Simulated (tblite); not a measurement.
C₄H₅F₃S: molecular dynamics (part 1 of 2)

The run: molecular dynamics of C₄H₅F₃S, SMILES C=C(SC)C(F)(F)F. Method and program: GFN2-xTB Langevin dynamics, gas phase (tblite 0.8.0).

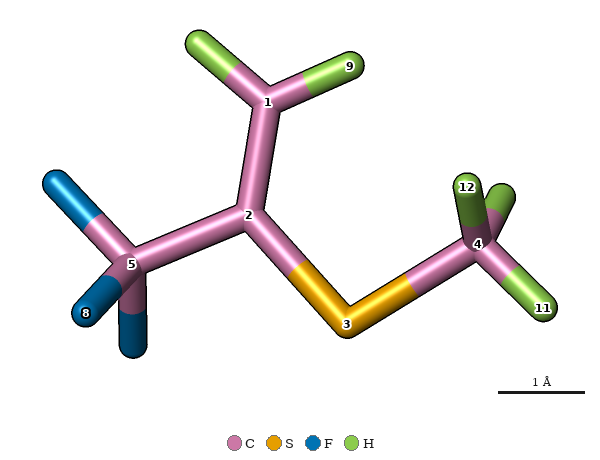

Fig. 1: The starting structure (stick view, seen at a tilt; atoms are numbered from 1 in the order of the input).

Input
```
{"job": {"kind": "md", "xc": "GFN2-xTB", "basis": "xTB", "temperature": 300, "steps": 2000, "every": 50}, "charge": 0, "multiplicity": 1}
C     -0.405516     1.126056    -0.633275
C     -0.529321    -0.031553     0.006339
S      0.745193    -1.077896     0.608855
C      2.238776    -0.175764     0.112962
C     -1.886092    -0.605703     0.320726
F     -2.028506    -1.863753    -0.122234
F     -2.885114     0.101275    -0.226861
F     -2.130062    -0.637413     1.641346
H      0.550047     1.558840    -0.860219
H     -1.275636     1.673053    -0.950624
H      3.072378    -0.781258     0.454011
H      2.261846     0.794551     0.599272
H      2.267619    -0.079948    -0.968028
```

The first line tells a small driver script what to run in tblite; the rest is the geometry in Å.

Hardware: 1 CPU thread, shared host.

Launched with:
```bash
OMP_NUM_THREADS=1 python <driver script> task.json out
```

What the program printed
```
t/fs     T/K      E/eV
    0.0   250.0   -776.29766
   25.0   179.4   -776.07500
   50.0   216.6   -775.96813
   75.0   185.5   -775.98646
  100.0   200.3   -775.96245
  125.0   198.8   -775.91289
  150.0   324.7   -776.01885
  175.0   324.3   -775.82354
  200.0   262.7   -775.72864
  225.0   292.9   -775.83759
  250.0   214.6   -775.84361
  275.0   361.7   -776.01725
  300.0   243.3   -775.87735
  325.0   290.7   -775.91822
  350.0   308.1   -775.89553
  375.0   319.1   -775.87884
  400.0   246.7   -775.75233
  425.0   351.2   -775.84435
  450.0   378.4   -776.03470
  475.0   271.6   -775.88882
  500.0   228.3   -775.78879
  525.0   331.4   -775.90578
  550.0   223.1   -775.73729
  575.0   358.0   -775.85635
  600.0   301.4   -775.81271
  625.0   333.2   -775.73511
  650.0   338.9   -775.89193
  675.0   338.6   -775.81200
  700.0   310.2   -775.68251
  725.0   343.3   -775.83570
  750.0   225.9   -775.76719
  775.0   349.1   -775.86492
  800.0   307.7   -775.85851
  825.0   272.8   -775.98322
  850.0   303.6   -776.05736
  875.0   171.9   -775.92678
  900.0   283.4   -775.92474
  925.0   256.6   -775.73899
  950.0   360.0   -775.94013
  975.0   285.2   -775.75292
 1000.0   392.8   -775.78391
```

Trajectory as extended XYZ (Å, eV, eV/Å), 35 of the 41 frames kept, from step=0 to step=40
```
13
Properties=species:S:1:pos:R:3:forces:R:3 step=0 time_fs=0.0 energy=-776.29766 temperature=250.0
C    -0.4055    1.1261   -0.6333    0.0005  -0.0004  -0.0009
C    -0.5293   -0.0316    0.0063    0.0013   0.0005  -0.0005
S     0.7452   -1.0779    0.6089    0.0024   0.0013  -0.0039
C     2.2388   -0.1758    0.1130   -0.0040  -0.0023   0.0027
C    -1.8861   -0.6057    0.3207    0.0000   0.0009   0.0020
F    -2.0285   -1.8638   -0.1222   -0.0009   0.0027  -0.0006
F    -2.8851    0.1013   -0.2269   -0.0007  -0.0017   0.0000
F    -2.1301   -0.6374    1.6413   -0.0003  -0.0014   0.0019
H     0.5500    1.5588   -0.8602   -0.0009  -0.0004  -0.0014
H    -1.2756    1.6731   -0.9506    0.0008  -0.0003  -0.0002
H     3.0724   -0.7813    0.4540    0.0000   0.0016  -0.0007
H     2.2618    0.7946    0.5993   -0.0002  -0.0017  -0.0011
H     2.2676   -0.0799   -0.9680    0.0021   0.0010   0.0028
13
Properties=species:S:1:pos:R:3:forces:R:3 step=1 time_fs=25.0 energy=-776.07500 temperature=179.4
C    -0.3744    1.1086   -0.7003    0.5828   0.5459   0.8274
C    -0.5557   -0.0015    0.0122   -0.3809  -0.0151   0.0029
S     0.7036   -1.0543    0.6316    0.1181  -0.2037  -0.0913
C     2.2060   -0.1888    0.1168   -0.1021   1.2358  -0.6642
C    -1.9326   -0.5804    0.3323    0.9983  -0.8394   0.0831
F    -1.9888   -1.8635   -0.1116   -0.1592   0.2335  -0.2550
F    -2.9394    0.0682   -0.2352   -0.0507   0.1285   0.2669
F    -2.1468   -0.7212    1.6593   -0.1723   0.6116  -0.3019
H     0.6424    1.4865   -0.8563   -0.7233  -0.1868  -0.1236
H    -1.1637    1.8258   -0.8318   -0.1636  -0.2367  -0.4408
H     3.0572   -0.8378    0.2227    0.0696  -0.2071   0.3231
H     2.3205    0.7530    0.6888    0.0416  -0.6661  -0.0562
H     2.1421    0.1035   -0.9488   -0.0583  -0.4006   0.4295
13
Properties=species:S:1:pos:R:3:forces:R:3 step=2 time_fs=50.0 energy=-775.96813 temperature=216.6
C    -0.5001    1.2008   -0.5652   -0.7090  -0.3541  -1.0417
C    -0.5557    0.0454    0.0931   -1.5480  -0.3454  -0.4453
S     0.6385   -1.0590    0.6474    0.5287  -0.1215   0.5714
C     2.1282   -0.1650    0.2231    0.5934   0.6495  -1.7238
C    -1.9347   -0.6144    0.3079    0.6020  -0.5148   0.3565
F    -1.9959   -1.8867   -0.2197   -0.0166   1.1005   0.3838
F    -2.9425    0.0793   -0.1850   -0.2522   0.0752  -0.4585
F    -2.2192   -0.7376    1.6293    0.2556  -0.1556  -0.3806
H     0.3810    1.7245   -0.8241    0.7266   0.1525   0.1831
H    -1.3497    1.5153   -1.1861    0.1404   0.0690   0.9275
H     2.9916   -0.7578    0.4745    0.0882  -0.1399   0.4452
H     2.1676    0.8299    0.6513   -0.0513  -0.1361   0.4382
H     2.2064   -0.0072   -0.8871   -0.3577  -0.2792   0.7441
13
Properties=species:S:1:pos:R:3:forces:R:3 step=4 time_fs=100.0 energy=-775.96245 temperature=200.3
C    -0.4938    1.1902   -0.3430   -0.0749   2.1569  -0.0645
C    -0.6176   -0.0429    0.0749   -0.7679  -1.0619   0.1971
S     0.6143   -1.1635    0.5697    0.5550  -0.3059  -0.0169
C     2.0513   -0.1094    0.3233    1.1134   0.5370  -0.5547
C    -1.9984   -0.6892    0.2220    0.5964   1.5559   0.4214
F    -2.1143   -1.8221   -0.4162   -0.2547  -0.7892  -0.2151
F    -2.9699    0.1415   -0.2300    0.1184  -0.4233   0.1907
F    -2.2389   -0.8805    1.5430   -0.2187  -0.1887  -0.4647
H     0.4234    1.7874   -0.2892   -0.5188  -0.5065  -0.3973
H    -1.3684    1.7989   -0.5804    0.2678  -0.3889   0.0134
H     2.9023   -0.3828    0.9564   -0.6230  -0.0231   0.3034
H     1.7001    0.9084    0.5014    0.5423  -0.2833   0.3909
H     2.4969   -0.1241   -0.6913   -0.7352  -0.2791   0.1963
13
Properties=species:S:1:pos:R:3:forces:R:3 step=5 time_fs=125.0 energy=-775.91289 temperature=198.8
C    -0.4440    1.2733   -0.1953   -1.8614   0.1705  -1.2262
C    -0.6252   -0.0227    0.0341   -0.7136  -0.1150   0.2487
S     0.5918   -1.1550    0.5543    0.6070  -0.1438  -0.1501
C     2.1114   -0.1546    0.4526    0.8322   0.2867  -1.5599
C    -1.9984   -0.6470    0.1807   -0.4485  -1.1109  -0.4694
F    -2.1875   -1.8449   -0.5028    0.7055   0.9640   0.2714
F    -3.0433    0.0811   -0.1989    0.1721   0.6800  -0.3818
F    -2.2600   -0.9632    1.4391    0.1137  -0.1505   0.8716
H     0.5029    1.6253   -0.4502    1.1384   0.6351   0.1254
H    -1.2770    1.9333   -0.5266    0.6145  -0.7183   0.5451
H     2.9095   -0.7005    0.9652   -0.4568   0.2322   0.2098
H     1.9232    0.8498    0.8556    0.2410  -0.5848   0.0803
H     2.5057   -0.0526   -0.6309   -0.9442  -0.1453   1.4352
13
Properties=species:S:1:pos:R:3:forces:R:3 step=6 time_fs=150.0 energy=-776.01885 temperature=324.7
C    -0.5465    1.2889   -0.2220   -0.0304  -0.7339   0.7912
C    -0.7212   -0.0236    0.0482    1.2246   1.2957   0.5423
S     0.5996   -1.1617    0.4929   -1.2504   0.1536  -0.1575
C     2.1237   -0.2286    0.5669    0.0118   0.1303  -0.3130
C    -2.0381   -0.6825    0.1858   -0.8030  -0.7590  -0.2364
F    -2.0871   -1.8204   -0.5671   -0.2811   0.5488   0.4550
F    -3.0632    0.1046   -0.2129    0.4009  -0.4167   0.1580
F    -2.3389   -1.0664    1.4696    0.3332   0.3593  -0.9935
H     0.4245    1.7352   -0.0191   -0.2980  -0.1392  -0.5129
H    -1.3545    1.9765   -0.4572    0.1928  -0.4469   0.0568
H     2.8170   -1.0392    0.4956    0.7665  -0.2623   0.1008
H     2.2592    0.3259    1.4706   -0.1278   0.1236   0.6730
H     2.2748    0.4389   -0.2593   -0.1392   0.1467  -0.5639
13
Properties=species:S:1:pos:R:3:forces:R:3 step=7 time_fs=175.0 energy=-775.82354 temperature=324.3
C    -0.7322    1.2678   -0.2877    0.6238  -0.0134   0.1428
C    -0.7179    0.0195    0.2055    0.4702   0.5733  -1.1807
S     0.5239   -1.1702    0.4276    1.3235   0.1484   0.2224
C     2.1464   -0.2470    0.6024   -1.1417  -1.4493   0.0533
C    -2.0089   -0.6978    0.2364   -1.5775  -0.3657   0.5762
F    -2.0978   -1.7938   -0.5318    0.4456   0.0745  -0.2622
F    -3.0241    0.0853   -0.1674   -0.2330   0.0072  -0.0230
F    -2.3825   -1.1379    1.4552    0.1873   0.1281   0.2681
H     0.1356    1.8500   -0.6277   -0.4953  -0.5064   0.6193
H    -1.6965    1.7439   -0.3275    0.1625   0.2428  -0.2566
H     2.8889   -0.8056    0.0877    0.4150  -0.4665  -0.4376
H     2.3789   -0.1813    1.6245    0.2152  -0.2523   1.3924
H     2.0872    0.7203    0.2568   -0.3956   1.8794  -1.1143
13
Properties=species:S:1:pos:R:3:forces:R:3 step=8 time_fs=200.0 energy=-775.72864 temperature=262.7
C    -0.8081    1.2952   -0.2152   -1.0623  -0.2265  -0.3194
C    -0.7879    0.0201    0.1201    0.8671  -1.2552   1.0951
S     0.5542   -1.2144    0.4255   -1.6758   0.1747  -0.1435
C     2.0378   -0.2948    0.6576    0.1462   2.4024   1.7011
C    -2.0611   -0.7578    0.2810   -0.8505   0.8415  -0.2403
F    -2.0206   -1.8036   -0.5233   -0.3987  -0.6826  -0.2373
F    -3.0931    0.0376   -0.1340   -0.0476  -0.5256   0.0630
F    -2.4610   -1.1926    1.4986    0.7058   0.2701  -0.4494
H     0.0555    1.8600   -0.3718    1.0315   0.6196  -0.1571
H    -1.7585    1.7788   -0.4844    0.6039  -0.2401   0.4290
H     2.7752   -0.5989   -0.0642    0.2358   0.1360   0.0034
H     2.4032   -0.3347    1.7386   -0.2933  -0.4736  -1.3874
H     1.7130    0.7864    0.5700    0.7377  -1.0407  -0.3572
13
Properties=species:S:1:pos:R:3:forces:R:3 step=9 time_fs=225.0 energy=-775.83759 temperature=292.9
C    -0.7214    1.1792   -0.1261    0.5522   0.7061   0.2131
C    -0.8151   -0.0696    0.2482   -0.8247  -0.9803  -0.8654
S     0.4549   -1.2105    0.4493    1.4739  -0.4841   0.3859
C     1.9983   -0.2086    0.7957   -0.2196   0.1417   0.6813
C    -2.1462   -0.8204    0.2113    0.7376   0.2681   0.0307
F    -2.0342   -1.9180   -0.5533   -0.3021   0.1390  -0.3062
F    -3.2175   -0.1175   -0.2122    0.5946  -0.2419   0.1226
F    -2.4029   -1.2625    1.4262   -0.7234  -0.2944   0.9367
H     0.2336    1.6298   -0.2682    0.2161   0.3753   0.0202
H    -1.5835    1.7710   -0.1060   -0.8411   0.8082  -0.4046
H     2.7328   -0.3719   -0.0359   -0.9333   0.5690   0.7850
H     2.4332   -0.6194    1.7447   -0.4168   0.2183  -0.9200
H     1.6626    0.8470    1.0301    0.6869  -1.2249  -0.6792
13
Properties=species:S:1:pos:R:3:forces:R:3 step=11 time_fs=275.0 energy=-776.01725 temperature=361.7
C    -0.8330    1.0803    0.0537   -0.4316  -0.0523  -0.4090
C    -0.8607   -0.2413    0.1837   -1.5875   0.5020  -0.3494
S     0.4104   -1.2976    0.5951    1.0918  -0.6602   0.4439
C     1.7561   -0.1169    1.0005    0.6509  -2.0985   0.7592
C    -2.1988   -0.9839    0.1114    1.2432   0.9821   0.1090
F    -2.1271   -2.0598   -0.6416   -0.2721  -0.4820  -1.1095
F    -3.2060   -0.1864   -0.2771    0.0354  -0.3625  -0.1943
F    -2.4904   -1.4416    1.3042   -0.7542  -0.2901   1.4953
H     0.1387    1.5168    0.0549   -0.0305   0.7509   0.0595
H    -1.7513    1.6399   -0.1677    0.8346  -0.2244   0.1608
H     2.1255    0.2449    0.0878    0.5272   0.6540  -0.9937
H     2.5636   -0.7158    1.5148   -0.8994   0.5075  -0.5723
H     1.4086    0.6227    1.6648   -0.4077   0.7734   0.6003
13
Properties=species:S:1:pos:R:3:forces:R:3 step=12 time_fs=300.0 energy=-775.87735 temperature=243.3
C    -0.9526    1.0652    0.0353    1.9934  -0.6341   0.6960
C    -0.8780   -0.2476    0.2090   -2.4430  -1.4740   0.6703
S     0.4228   -1.3542    0.7110   -0.3661   0.9222  -0.5063
C     1.6705   -0.0549    1.0048    0.3111  -0.1273   0.6517
C    -2.2903   -1.0463    0.1469    2.0500   0.6235  -0.4645
F    -2.1636   -2.0667   -0.7109   -0.1465  -0.2407   0.0631
F    -3.2591   -0.2676   -0.3581    0.0457  -0.1959   0.5205
F    -2.6751   -1.5647    1.3296    0.0968   0.5230  -0.5725
H    -0.0533    1.6508    0.2060   -0.4226   0.1076  -0.2971
H    -1.8383    1.5549   -0.2051   -1.0125   0.5524  -0.3128
H     1.6668    0.6357    0.1383    0.0824  -0.3753   0.8441
H     2.6641   -0.5387    1.0957   -0.6788   0.2563  -0.0788
H     1.3788    0.3720    2.0043    0.4900   0.0623  -1.2136
13
Properties=species:S:1:pos:R:3:forces:R:3 step=13 time_fs=325.0 energy=-775.91822 temperature=290.7
C    -1.0222    0.9877    0.1702   -0.7355   0.1789   0.0941
C    -1.0392   -0.3303    0.3522   -0.2903   0.8550  -0.5192
S     0.3586   -1.2468    0.7709    0.1193  -1.0571  -0.0765
C     1.6513   -0.0256    1.0489   -0.6166   1.0272   0.1633
C    -2.3152   -1.1130    0.1179    1.5950   0.0528   1.2785
F    -2.1749   -2.1001   -0.7323    0.3320  -1.0376  -0.7482
F    -3.2799   -0.3832   -0.3128   -1.6880   1.6351  -1.0667
F    -2.7703   -1.6225    1.2584   -0.1579  -0.7316   0.9575
H    -0.1317    1.5578    0.2130    0.4908   0.2521   0.2281
H    -1.9135    1.5827    0.0408   -0.0472  -0.2922  -0.2573
H     1.7361    0.6787    0.1857   -0.3933  -0.1867   1.0707
H     2.5236   -0.6090    0.9774    1.1844  -0.7387   0.3101
H     1.5256    0.3778    2.0955    0.2074   0.0430  -1.4345
13
Properties=species:S:1:pos:R:3:forces:R:3 step=14 time_fs=350.0 energy=-775.89553 temperature=308.1
C    -1.2230    1.0911    0.2440    0.5250  -0.5897   0.1258
C    -1.1246   -0.2447    0.3881   -0.0448   0.4418   0.1500
S     0.3326   -1.1967    0.7999   -0.3076   0.4021   0.4052
C     1.7526   -0.0009    1.1210   -1.7454  -1.0169  -1.5774
C    -2.3682   -1.1337    0.1486    0.5543   0.0523  -0.2165
F    -2.1073   -2.1676   -0.6822   -0.1534   0.5800  -0.0965
F    -3.3657   -0.3806   -0.3985    0.5117  -0.8772   0.4518
F    -2.8515   -1.7560    1.2548    0.1967   0.8829  -0.3852
H    -0.4568    1.8198    0.5254   -0.1574  -0.7093  -0.2719
H    -2.0781    1.5169   -0.2407   -0.3431   0.0648   0.2688
H     1.9206    0.4274    0.1602    0.1303   0.7566  -0.5217
H     2.5424   -0.6697    1.2952    0.9251  -0.6102   0.7554
H     1.4911    0.6848    1.8687   -0.0915   0.6228   0.9123
13
Properties=species:S:1:pos:R:3:forces:R:3 step=15 time_fs=375.0 energy=-775.87884 temperature=319.1
C    -1.3131    1.0274    0.3929   -0.7132   1.5926   0.0664
C    -1.1649   -0.2757    0.4680    0.7848  -0.0053   0.0016
S     0.2957   -1.1884    0.8635   -0.9660  -1.5856  -0.6247
C     1.6344   -0.0662    1.1433    0.6977  -0.0991   0.3699
C    -2.3196   -1.1345    0.1854   -1.5900  -1.9512  -0.7532
F    -2.0123   -2.1716   -0.6830    0.0437   0.7388   0.8628
F    -3.3780   -0.5529   -0.4331    0.6776   0.3874   0.2201
F    -2.8919   -1.7141    1.2645    0.4844   0.0280  -0.0693
H    -0.5286    1.7504    0.3905    0.5115  -0.0127   0.3012
H    -2.2930    1.5136    0.3748    0.2800  -0.5039  -0.3845
H     2.1537    0.1974    0.2195   -0.1151  -0.0196   0.1708
H     2.3184   -0.6509    1.8223   -0.6447   0.9460  -0.5765
H     1.1396    0.7766    1.5941    0.5493   0.4846   0.4152
13
Properties=species:S:1:pos:R:3:forces:R:3 step=16 time_fs=400.0 energy=-775.75233 temperature=246.7
C    -1.3171    1.0093    0.5501    0.1834  -1.5305   0.2159
C    -1.2340   -0.3319    0.5073    2.0947   2.4886   0.6181
S     0.1792   -1.3218    0.8717    0.4586   0.6570   0.3574
C     1.5148   -0.0575    1.2010   -0.9212   0.3392  -1.3339
C    -2.3248   -1.1727    0.1832   -3.0454  -1.3942  -0.5550
F    -1.9430   -2.1615   -0.6483   -0.7224  -0.0759   0.5522
F    -3.4209   -0.5717   -0.4353    1.2707  -0.5505   0.6738
F    -2.8665   -1.6935    1.3693    0.4585   0.0606  -1.5100
H    -0.5726    1.6028    1.0063    0.4806   0.4754  -0.0811
H    -2.1831    1.4819    0.2005   -0.9415   0.5102  -0.1931
H     2.0248    0.0927    0.2176   -0.2290  -0.1342   0.9196
H     2.1438   -0.5491    1.9220    0.1599   0.3446   0.1839
H     1.0382    0.9129    1.4935    0.7530  -1.1903   0.1521
13
Properties=species:S:1:pos:R:3:forces:R:3 step=18 time_fs=450.0 energy=-776.03470 temperature=378.4
C    -1.3459    0.9153    0.8090   -0.3794   0.6244   0.2189
C    -1.2234   -0.3694    0.6171    1.0334  -1.9153   0.6596
S     0.2102   -1.3895    0.9316   -0.5900  -0.0460  -0.2688
C     1.5434   -0.2299    1.3389   -0.8521  -0.3265  -0.7896
C    -2.3774   -1.2631    0.3276   -0.5864  -0.0468  -1.3863
F    -2.0909   -2.2280   -0.6067   -0.2915   0.5259   0.9069
F    -3.3983   -0.5482   -0.1978    0.0104  -0.1627  -0.1037
F    -2.9010   -1.8452    1.4097    0.3690  -0.2068  -0.1057
H    -0.5987    1.4763    1.2922    0.7422   0.6033   0.0042
H    -2.2586    1.4037    0.5766   -0.4930   0.3264  -0.0629
H     1.5284    0.5835    0.6398    0.3873   0.0922  -0.5566
H     2.3931   -0.8748    1.3226    0.7058   0.0785  -0.0900
H     1.3443    0.1594    2.2875   -0.0557   0.4533   1.5741
13
Properties=species:S:1:pos:R:3:forces:R:3 step=19 time_fs=475.0 energy=-775.88882 temperature=271.6
C    -1.2536    0.8195    0.9870    0.1315   0.5938  -0.1005
C    -1.1289   -0.4738    0.7240   -1.6649   0.6675  -0.6742
S     0.2850   -1.4097    0.9282    0.7038  -0.9190  -0.5243
C     1.6087   -0.2334    1.3611   -0.2255  -0.0479   1.3680
C    -2.3867   -1.2197    0.3092    0.1605  -1.3262   0.0216
F    -2.1839   -2.1799   -0.6680   -0.0506   0.8259   1.0624
F    -3.4254   -0.5073   -0.1283    0.5140   0.3686  -0.0493
F    -2.8617   -1.8469    1.4154    0.0384  -0.2995  -0.3709
H    -0.3299    1.3021    1.2497   -0.4045   0.5896   0.2560
H    -2.1684    1.4013    0.8751    0.5084  -0.3776   0.0125
H     1.4499    0.7959    1.0674    0.0464  -0.1627  -0.6396
H     2.5382   -0.6574    0.9600   -0.4188   0.2613   0.3732
H     1.5484   -0.2051    2.4774    0.6613  -0.1736  -0.7348
13
Properties=species:S:1:pos:R:3:forces:R:3 step=20 time_fs=500.0 energy=-775.78879 temperature=228.3
C    -1.2054    0.8570    1.0996   -0.1073  -1.2591  -0.6739
C    -1.1036   -0.4168    0.6915   -0.7208  -0.3567   0.3927
S     0.3548   -1.4935    0.8212   -0.7363   0.8773   0.2439
C     1.6179   -0.2682    1.3963   -0.0145  -0.2031  -0.4862
C    -2.4001   -1.1785    0.3055    0.5544  -0.5583   1.7814
F    -2.2315   -2.0961   -0.6067    0.5166  -0.6289  -1.0193
F    -3.4420   -0.4629   -0.0782    0.0480   0.8185  -0.0608
F    -2.8834   -1.9044    1.3956    0.4753   0.6577  -0.3211
H    -0.3243    1.3911    1.3552   -0.0424   0.5408   0.3655
H    -2.1566    1.3472    1.0773   -0.0413   0.2068  -0.0464
H     1.1691    0.6538    1.0342    0.7312   0.0673   0.1044
H     2.5033   -0.5259    0.7748   -0.4284   0.2840   0.8598
H     1.8052   -0.2079    2.4982   -0.2345  -0.4463  -1.1401
```

The tblite run behind this (13 atoms in its input) took 31 s of wall time on one thread of Intel Xeon at 2.5 GHz, with a peak memory of 0.18 GiB. The machine was shared with other jobs.
